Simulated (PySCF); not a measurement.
# C4H4BrClO: what the fields show

```yaml
atoms:
  - { symbol: O, position_ang: [-1.6644, 0.4028, 1.0129] }
  - { symbol: C, position_ang: [-0.8338, 0.3585, -0.0925] }
  - { symbol: C, position_ang: [-0.1139, -0.9922, -0.4153] }
  - { symbol: C, position_ang: [1.1638, -0.2104, -0.2655] }
  - { symbol: Br, position_ang: [2.9431, -0.7451, -0.4878] }
  - { symbol: C, position_ang: [0.5685, 0.9487, 0.0277] }
  - { symbol: Cl, position_ang: [1.1032, 2.5166, 0.3957] }
  - { symbol: H, position_ang: [-1.1778, 0.1285, 1.7996] }
  - { symbol: H, position_ang: [-1.4131, 0.7599, -0.9260] }
  - { symbol: H, position_ang: [-0.2715, -1.7671, 0.3329] }
  - { symbol: H, position_ang: [-0.2986, -1.3974, -1.4078] }
```

Geometry: GFN2-xTB.

The calculation used PySCF 2.14.0, CAM-B3LYP/def2-SVPD, SCF density, gas phase.

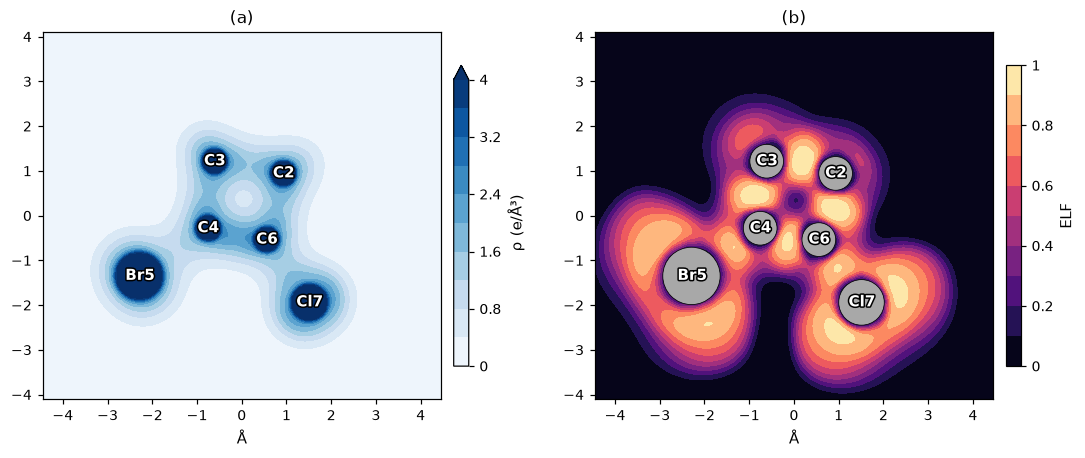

Figure 1. (a) total electron density; (b) electron localisation function on the plane of atoms C3, C2 and C6. Grey discs cover the atomic cores in the ELF map.

**What do the fields say about this system?**

The section cuts through C, Br and Cl sites. C–C (1.34 Å): ρ at the midpoint is about 2.3 e/Å³; the ELF peaks at about 0.90 between the atoms: a short, multiple covalent bond. C–Cl (1.70 Å): the density is about 1.5 e/Å³ at the midpoint; the ELF peaks at about 0.90 between the atoms (a covalent bond). C–Br (1.87 Å): the density is about 1.2 e/Å³ at the midpoint; the ELF peaks at about 0.90 between the atoms: localised, covalent bonding. C–C (1.51 Å): the density is about 1.7 e/Å³ at the midpoint; the ELF peaks at about 0.95 between the atoms; localised, covalent bonding. The ELF also peaks beside Cl7 and Br5, away from the bonds: lone-pair regions.

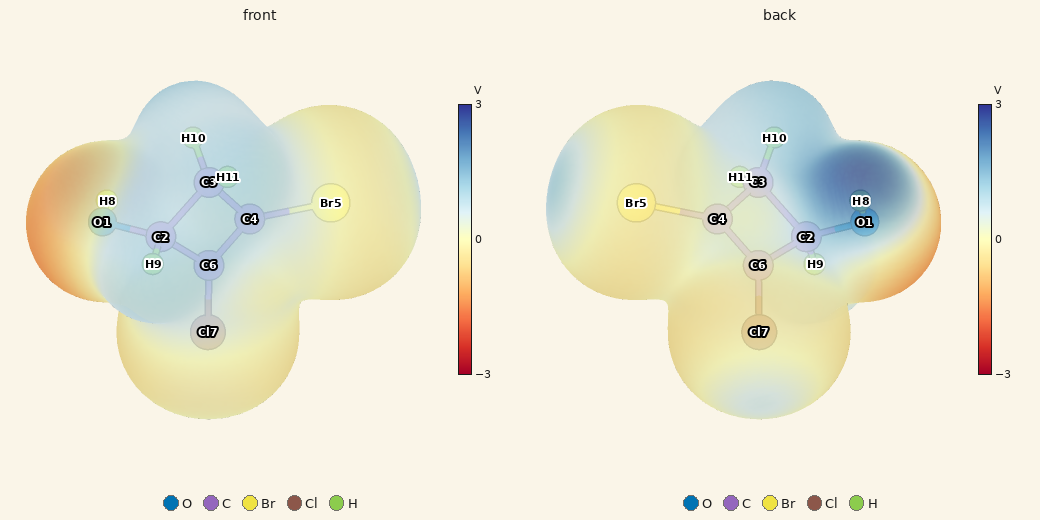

Figure 2. The molecular electrostatic potential painted on the density surface at 0.002 e/bohr³, seen from the front and from behind; the colour scale runs from red (negative) to blue (positive).

**Where is the surface potential most negative and most positive?**

The most negative region (about −1.3 V) lies over O1, the most positive (about +2.5 V) over H8. Br5 shows a σ-hole: about +1.1 V at the tip opposite its bond, against about −0.3 V on its flanks. Cl7 shows a σ-hole: about +0.7 V at the tip opposite its bond, against about −0.3 V on its flanks. O1 is a likely acceptor of a hydrogen bond.

**How polar is the molecule by this calculation?**

Its dipole moment is 1.39 D.

Timing: the TDDFT CAM-B3LYP/def2-SVPD run behind this (11 atoms in its input) took 40 s of wall time on one thread of Arm Neoverse V1, with a peak memory of 0.98 GiB. The host was shared with other jobs, which can slow a run.
